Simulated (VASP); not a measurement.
# XPS shifts in PtW9, part 2 of 3

Aim: how the core levels of PtW9 differ from atom to atom, with and without the screening of the hole.

VASP 6.6.1, plane waves and PAW; the level of theory is named at each step.

So far: Set-up; Relaxation.

### 2. Relaxation (continued)

Level of this step: PBEsol; plane waves and PAW (Pt, W) (VASP).

Step by step:

| step | energy less that of the first step (eV) | largest force (eV/Å) |
| --- | --- | --- |
| 1 | 0.0000 | 2.6441 |
| 2 | -1.8484 | 1.1835 |
| 3 | -1.8749 | 0.9305 |
| 4 | -2.2160 | 0.6962 |
| 5 | -2.3367 | 0.7522 |
| 6 | -2.4486 | 0.3852 |
| 7 | -2.4731 | 0.2199 |
| 8 | -2.4778 | 0.1380 |
| 9 | -2.4794 | 0.1207 |
| 10 | -2.4812 | 0.0252 |

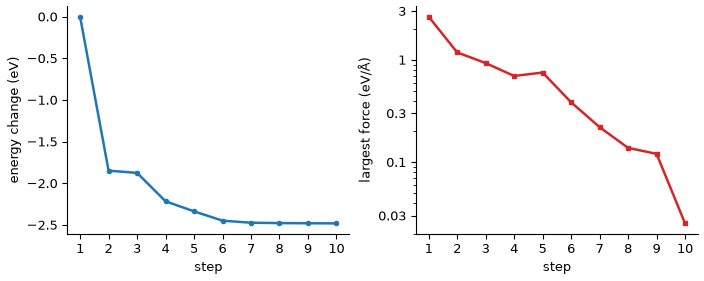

Energy and largest force along the relaxation.

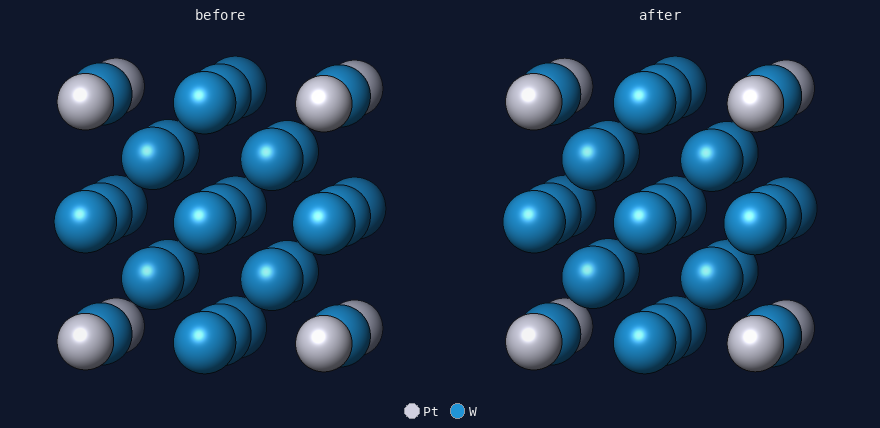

The structure before and after the relaxation, drawn at the same scale.

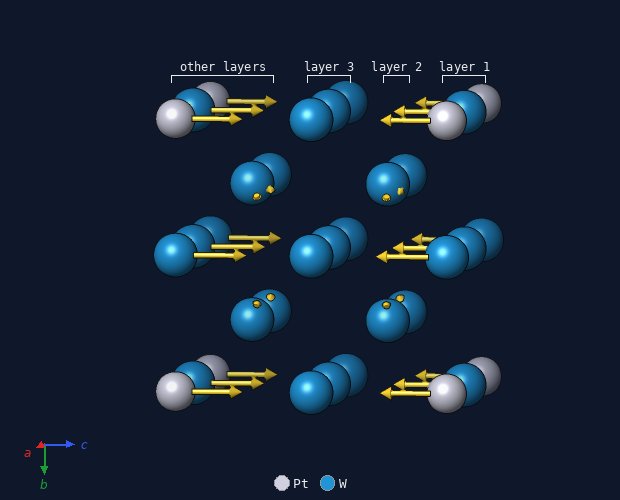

Displacements in the relaxation, exaggerated; the longest in the cell stands for 0.24 Å. Some periodic images of atoms are drawn too.

The atoms that moved most (Å):

| atom | dx | dy | dz | length |
| --- | --- | --- | --- | --- |
| W20 | 0.000 | 0.000 | 0.239 | 0.239 |
| W5 | 0.000 | 0.000 | -0.239 | 0.239 |
| W18 | 0.000 | 0.000 | 0.233 | 0.233 |
| W19 | 0.000 | 0.000 | 0.233 | 0.233 |
| W3 | 0.000 | 0.000 | -0.233 | 0.233 |
| W4 | 0.000 | 0.000 | -0.233 | 0.233 |
| Pt2 | 0.000 | 0.000 | 0.223 | 0.223 |
| Pt1 | 0.000 | 0.000 | -0.223 | 0.223 |

The relaxed structure:

```xyz
20
Lattice="6.3400 0.0000 0.0000 0.0000 6.3400 0.0000 0.0000 0.0000 20.3400" Properties=species:S:1:pos:R:3
Pt    0.0000    0.0000   13.1171
Pt    0.0000    0.0000    7.2229
W     3.1700    0.0000   13.1068
W     0.0000    3.1700   13.1068
W     3.1700    3.1700   13.1014
W     1.6103    1.6103   11.7497
W     4.7297    1.6103   11.7497
W     1.6103    4.7297   11.7497
W     4.7297    4.7297   11.7497
W     0.0000    0.0000   10.1700
W     3.1700    0.0000   10.1700
W     0.0000    3.1700   10.1700
W     3.1700    3.1700   10.1700
W     1.6103    1.6103    8.5903
W     4.7297    1.6103    8.5903
W     1.6103    4.7297    8.5903
W     4.7297    4.7297    8.5903
W     3.1700    0.0000    7.2332
W     0.0000    3.1700    7.2332
W     3.1700    3.1700    7.2386
```

Numbers from this step:

```
free energy (TOTEN)     : -245.7400 eV
energy at zero smearing : -245.7000 eV
Fermi energy            : 0.5338 eV
```

The forces on the free atoms are under 0.05 eV/Å.

### 3. Initial state

The cell without a hole gives, with ICORELEVEL = 1, the Kohn-Sham core levels of the initial state.

INCAR reads:

```
SYSTEM = PtW9
PREC = Normal
ENCUT = 330
EDIFF = 1E-05
NELM = 120
ISMEAR = 0
SIGMA = 0.1
LREAL = Auto
ALGO = Fast
GGA = PS
NBANDS = 84
LASPH = .TRUE.
LORBIT = 11
LWAVE = .FALSE.
LCHARG = .FALSE.
NCORE = 8
ICORELEVEL = 1
ISIF = 0
LVHAR = .TRUE.
```

POSCAR reads:

```
PtW9
1.0
    6.3400000000      0.0000000000      0.0000000000
    0.0000000000      6.3400000000      0.0000000000
    0.0000000000      0.0000000000     20.3400000000
Pt W
2 18
Direct
    0.0000000000      0.0000000000      0.6448911614
    0.0000000000      0.0000000000      0.3551088386
    0.5000000000      0.0000000000      0.6443857841
    0.0000000000      0.5000000000      0.6443857841
    0.5000000000      0.5000000000      0.6441192326
    0.2539855383      0.2539855383      0.5776636736
    0.7460144617      0.2539855383      0.5776636736
    0.2539855383      0.7460144617      0.5776636736
    0.7460144617      0.7460144617      0.5776636736
    0.0000000000      0.0000000000      0.5000000000
    0.5000000000      0.0000000000      0.5000000000
    0.0000000000      0.5000000000      0.5000000000
    0.5000000000      0.5000000000      0.5000000000
    0.2539855383      0.2539855383      0.4223363264
    0.7460144617      0.2539855383      0.4223363264
    0.2539855383      0.7460144617      0.4223363264
    0.7460144617      0.7460144617      0.4223363264
    0.5000000000      0.0000000000      0.3556142159
    0.0000000000      0.5000000000      0.3556142159
    0.5000000000      0.5000000000      0.3558807674
```

KPOINTS reads:

```
Automatic mesh
0
Gamma
3 3 1
0 0 0
```

Potentials, in the order of the species: Pt and W (PBE family, release 64).

Started as:

```
$ mpirun -np 8 vasp_std
```

Output:

```text
[banner, memory and clock lines left out]
running    8 mpi-ranks, on    1 nodes
 distrk:  each k-point on    8 cores,    1 groups
 distr:  one band on    8 cores,    1 groups

 POSCAR found type information on POSCAR PtW
 POSCAR found :  2 types and      20 ions
 [... a notice as in an earlier step ...]

 [... a notice as in an earlier step ...]

 LDA part: xc-table for (Slater+PW92), standard interpolation
 POSCAR, INCAR and KPOINTS ok, starting setup
 FFT: planning ... GRIDC
 FFT: planning ... GRID_SOFT
 FFT: planning ... GRID
 WAVECAR not read
 entering main loop
       N       E                     dE             d eps       ncg     rms          rms(c)
DAV:   1     0.548553483477E+03    0.54855E+03   -0.38523E+04   504   0.859E+02
DAV:   2    -0.181245844352E+03   -0.72980E+03   -0.66806E+03   672   0.226E+02
DAV:   3    -0.258416833488E+03   -0.77171E+02   -0.73484E+02   640   0.739E+01
DAV:   4    -0.264585125818E+03   -0.61683E+01   -0.60300E+01   832   0.172E+01
DAV:   5    -0.264754758724E+03   -0.16963E+00   -0.16755E+00   744   0.313E+00    0.901E+01
RMM:   6    -0.252489147432E+03    0.12266E+02   -0.71971E+01   608   0.188E+01    0.442E+01
RMM:   7    -0.253641128244E+03   -0.11520E+01   -0.57574E+01   583   0.205E+01    0.193E+01
RMM:   8    -0.245266578511E+03    0.83745E+01   -0.14992E+01   538   0.135E+01    0.602E+00
RMM:   9    -0.245797264783E+03   -0.53069E+00   -0.67046E+00   708   0.530E+00    0.334E+00
RMM:  10    -0.245837261622E+03   -0.39997E-01   -0.93179E-01   765   0.207E+00    0.332E+00
RMM:  11    -0.245871866419E+03   -0.34605E-01   -0.21572E-01   813   0.700E-01    0.341E+00
RMM:  12    -0.245950860120E+03   -0.78994E-01   -0.13638E-01   722   0.638E-01    0.304E+00
RMM:  13    -0.246072773845E+03   -0.12191E+00   -0.19925E-01   757   0.904E-01    0.289E+00
RMM:  14    -0.245823412418E+03    0.24936E+00   -0.31691E-01   806   0.111E+00    0.217E+00
RMM:  15    -0.245780460638E+03    0.42952E-01   -0.10123E-01   754   0.528E-01    0.185E+00
RMM:  16    -0.245745673520E+03    0.34787E-01   -0.11488E-01   771   0.533E-01    0.144E+00
RMM:  17    -0.245741455072E+03    0.42184E-02   -0.50453E-02   768   0.360E-01    0.122E+00
RMM:  18    -0.245753613626E+03   -0.12159E-01   -0.94327E-02   826   0.478E-01    0.895E-01
RMM:  19    -0.245755916363E+03   -0.23027E-02   -0.10385E-02   793   0.197E-01    0.756E-01
RMM:  20    -0.245763589827E+03   -0.76735E-02   -0.78646E-03   692   0.161E-01    0.785E-01
RMM:  21    -0.245757170695E+03    0.64191E-02   -0.12857E-03   608   0.106E-01    0.686E-01
RMM:  22    -0.245741836898E+03    0.15334E-01   -0.36857E-02   932   0.306E-01    0.286E-01
RMM:  23    -0.245739808879E+03    0.20280E-02   -0.10252E-02   853   0.156E-01    0.815E-02
RMM:  24    -0.245739930314E+03   -0.12143E-03   -0.39202E-04   641   0.510E-02    0.128E-01
RMM:  25    -0.245739756380E+03    0.17393E-03   -0.82348E-04   769   0.489E-02    0.710E-02
RMM:  26    -0.245740141939E+03   -0.38556E-03   -0.29666E-03   870   0.836E-02    0.896E-02
RMM:  27    -0.245739990381E+03    0.15156E-03   -0.14630E-04   623   0.286E-02    0.702E-02
RMM:  28    -0.245739860347E+03    0.13003E-03   -0.72351E-04   768   0.434E-02    0.183E-02
RMM:  29    -0.245739888614E+03   -0.28267E-04   -0.50712E-05   478   0.158E-02    0.132E-02
RMM:  30    -0.245739932844E+03   -0.44230E-04   -0.83103E-06   343   0.760E-03    0.154E-02
RMM:  31    -0.245739955369E+03   -0.22525E-04   -0.15359E-05   359   0.872E-03    0.563E-03
RMM:  32    -0.245739974189E+03   -0.18820E-04   -0.13760E-05   343   0.767E-03    0.313E-03
RMM:  33    -0.245739990199E+03   -0.16010E-04   -0.69480E-05   557   0.128E-02    0.127E-02
RMM:  34    -0.245739990219E+03   -0.19756E-07   -0.54651E-06   312   0.639E-03
   1 F= -.24573999E+03 E0= -.24569996E+03  d E =-.800553E-01
```

Elapsed: 23 s, on 8 MPI ranks of AMD EPYC 7R43, shared host; peak memory 0.82 GiB.

Parts of OUTCAR (step 3):

```text
The static configuration has the point symmetry D_4h.

 Found      3 irreducible k-points:

   NELECT =     128.0000    total number of electrons

 the core state eigenenergies are
   1-  1s -78398.0082  2s -13767.6599  2p -11927.9301  3s  -3231.5093  3p  -2696.0099
       3d  -2116.3839  4s   -691.8048  4p   -516.2477  4d   -303.3211  4f    -66.7290
       5s    -98.1848  5p    -52.2881
   2-  1s -78398.0082  2s -13767.6599  2p -11927.9301  3s  -3231.5093  3p  -2696.0099
       3d  -2116.3839  4s   -691.8048  4p   -516.2477  4d   -303.3211  4f    -66.7290
       5s    -98.1848  5p    -52.2881
   3-  1s -69462.1783  2s -11982.9311  2p -10476.5259  3s  -2755.6519  3p  -2309.7642
       3d  -1797.7201  4s   -564.1337  4p   -417.9173  4d   -232.7928  4f    -27.6798
       5s    -73.3301  5p    -37.5341
   4-  1s -69462.1783  2s -11982.9311  2p -10476.5259  3s  -2755.6519  3p  -2309.7642
       3d  -1797.7201  4s   -564.1337  4p   -417.9173  4d   -232.7928  4f    -27.6798
       5s    -73.3301  5p    -37.5341
   5-  1s -69462.1521  2s -11982.9211  2p -10476.5147  3s  -2755.6515  3p  -2309.7638
       3d  -1797.7191  4s   -564.1482  4p   -417.9335  4d   -232.8113  4f    -27.7047
       5s    -73.3829  5p    -37.5993
   6-  1s -69462.0522  2s -11982.8683  2p -10476.4585  3s  -2755.6092  3p  -2309.7212
       3d  -1797.6779  4s   -564.1202  4p   -417.9073  4d   -232.7884  4f    -27.6894
       5s    -73.3977  5p    -37.6283
   7-  1s -69462.0522  2s -11982.8683  2p -10476.4585  3s  -2755.6092  3p  -2309.7212
       3d  -1797.6779  4s   -564.1202  4p   -417.9073  4d   -232.7884  4f    -27.6894
       5s    -73.3977  5p    -37.6283
   8-  1s -69462.0522  2s -11982.8683  2p -10476.4585  3s  -2755.6092  3p  -2309.7212
       3d  -1797.6779  4s   -564.1202  4p   -417.9073  4d   -232.7884  4f    -27.6894
       5s    -73.3977  5p    -37.6283
   9-  1s -69462.0522  2s -11982.8683  2p -10476.4585  3s  -2755.6092  3p  -2309.7212
       3d  -1797.6779  4s   -564.1202  4p   -417.9073  4d   -232.7884  4f    -27.6894
       5s    -73.3977  5p    -37.6283
  10-  1s -69462.4833  2s -11983.2758  2p -10476.8683  3s  -2755.9888  3p  -2310.1008
       3d  -1798.0607  4s   -564.4570  4p   -418.2395  4d   -233.1150  4f    -27.9980
       5s    -73.6223  5p    -37.8053
  11-  1s -69462.4990  2s -11983.3071  2p -10476.8986  3s  -2756.0251  3p  -2310.1370
       3d  -1798.0970  4s   -564.5010  4p   -418.2845  4d   -233.1615  4f    -28.0480
       5s    -73.6872  5p    -37.8756
  12-  1s -69462.4990  2s -11983.3071  2p -10476.8986  3s  -2756.0251  3p  -2310.1370
       3d  -1798.0970  4s   -564.5010  4p   -418.2845  4d   -233.1615  4f    -28.0480
       5s    -73.6872  5p    -37.8756
  13-  1s -69461.9073  2s -11982.7326  2p -10476.3217  3s  -2755.4874  3p  -2309.5995
       3d  -1797.5544  4s   -564.0191  4p   -417.8084  4d   -232.6921  4f    -27.6014
       5s    -73.3493  5p    -37.5998
[...]
3d  -1797.7191  4s   -564.1482  4p   -417.9335  4d   -232.8113  4f    -27.7047
       5s    -73.3829  5p    -37.5993

 E-fermi :   0.5338

 k-point     1 :       0.0000    0.0000    0.0000
  band No.  band energies     occupation
    ...
     58      -0.2536      2.00000
     59      -0.1144      2.00000
     60       0.3075      1.99863
     61       0.3075      1.99863
     62       0.3402      1.99383
     63       0.8241      0.00004
     64       0.8241      0.00004
     65       0.9231      0.00000
     66       1.0658      0.00000
     67       1.1083      0.00000
    ...

 k-point     2 :       0.3333    0.0000    0.0000
  band No.  band energies     occupation
    ...
     59       0.0720      2.00000
     60       0.0944      2.00000
     61       0.1320      2.00000
     62       0.4117      1.91594
     63       0.5283      1.06255
     64       0.6198      0.22413
     65       0.6645      0.06465
     66       0.7677      0.00094
     67       0.8054      0.00012
     68       0.9891      0.00000
    ...

 POSITION                                       TOTAL-FORCE (eV/Angst)
 -----------------------------------------------------------------------------------
      0.00000      0.00000     13.11709         0.000000     -0.000000     -0.024790
      0.00000      0.00000      7.22291         0.000000     -0.000000      0.024790
      3.17000      0.00000     13.10681         0.000000     -0.000000      0.011611
      0.00000      3.17000     13.10681         0.000000     -0.000000      0.011611
      3.17000      3.17000     13.10139         0.000000     -0.000000      0.019223
      1.61027      1.61027     11.74968         0.018698      0.018698      0.002105
      4.72973      1.61027     11.74968        -0.018698      0.018698      0.002105
      1.61027      4.72973     11.74968         0.018698     -0.018698      0.002105
      4.72973      4.72973     11.74968        -0.018698     -0.018698      0.002105
      0.00000      0.00000     10.17000         0.000000     -0.000000      0.000000
      3.17000      0.00000     10.17000         0.000000     -0.000000      0.000000
      0.00000      3.17000     10.17000         0.000000     -0.000000      0.000000
      3.17000      3.17000     10.17000         0.000000     -0.000000      0.000000
      1.61027      1.61027      8.59032         0.018698      0.018698     -0.002105
      4.72973      1.61027      8.59032        -0.018698      0.018698     -0.002105
      1.61027      4.72973      8.59032         0.018698     -0.018698     -0.002105
      4.72973      4.72973      8.59032        -0.018698     -0.018698     -0.002105
      3.17000      0.00000      7.23319         0.000000     -0.000000     -0.011611
      0.00000      3.17000      7.23319         0.000000     -0.000000     -0.011611
      3.17000      3.17000      7.23861         0.000000     -0.000000     -0.019223
 -----------------------------------------------------------------------------------
    total drift:                               -0.000000      0.000000      0.000000

  FREE ENERGIE OF THE ION-ELECTRON SYSTEM (eV)
  ---------------------------------------------------
  free  energy   TOTEN  =      -245.7399902191 eV

  energy  without entropy=     -245.6599349508  energy(sigma->0) =     -245.69996258

 total charge
# of ion       s       p       d       tot
------------------------------------------
    1        0.729   0.517   8.051   9.296
    2        0.729   0.517   8.051   9.296
    3        0.672   0.422   4.190   5.285
    4        0.672   0.422   4.190   5.285
    5        0.704   0.468   4.209   5.381
    6        0.695   0.708   4.309   5.712
    7        0.695   0.708   4.309   5.712
    8        0.695   0.708   4.309   5.712
    9        0.695   0.708   4.309   5.712
   10        0.658   0.652   4.198   5.508
   11        0.679   0.708   4.210   5.597
   12        0.679   0.708   4.210   5.597
   13        0.693   0.741   4.340   5.774
   14        0.695   0.708   4.309   5.712
   15        0.695   0.708   4.309   5.712
   16        0.695   0.708   4.309   5.712
   17        0.695   0.708   4.309   5.712
   18        0.672   0.422   4.190   5.285
   19        0.672   0.422   4.190   5.285
   20        0.704   0.468   4.209   5.381
--------------------------------------------------
tot         13.821  12.132  92.711 118.664

[... 7 parts as in an earlier step ...]

[... 2 further parts left out ...]
```

These are scalar-relativistic Kohn-Sham levels of the ground state, with no core hole, so they are not binding energies.

The two shallowest core shells; atoms whose shallowest level rounds to another's at 0.01 eV are left out. Core levels, by row:

| atom | shell | level below the Fermi level (eV) |
| --- | --- | --- |
| Pt1 | 4f | 67.26 |
| Pt1 | 5p | 52.82 |
| W3 | 5p | 38.07 |
| W3 | 4f | 28.21 |
| W5 | 5p | 38.13 |
| W5 | 4f | 28.24 |
| W6 | 5p | 38.16 |
| W6 | 4f | 28.22 |
| W10 | 5p | 38.34 |
| W10 | 4f | 28.53 |
| W11 | 5p | 38.41 |
| W11 | 4f | 28.58 |
| W13 | 5p | 38.13 |
| W13 | 4f | 28.14 |

(Part 2 of 3 ends here.)

[Lines on the potential files, build, host, timing and source positions are cut from VASP's logs without a mark.]

[Logs are printed without paths, hosts, clocks, repeated set-up lines and the standing remarks that a program may print on its own settings, such as how far it seeks lower states.]

[Hosts, paths, dates, database ids (printed as entryN), source tags and the programs' standing remarks are cut or masked in the printed files.]
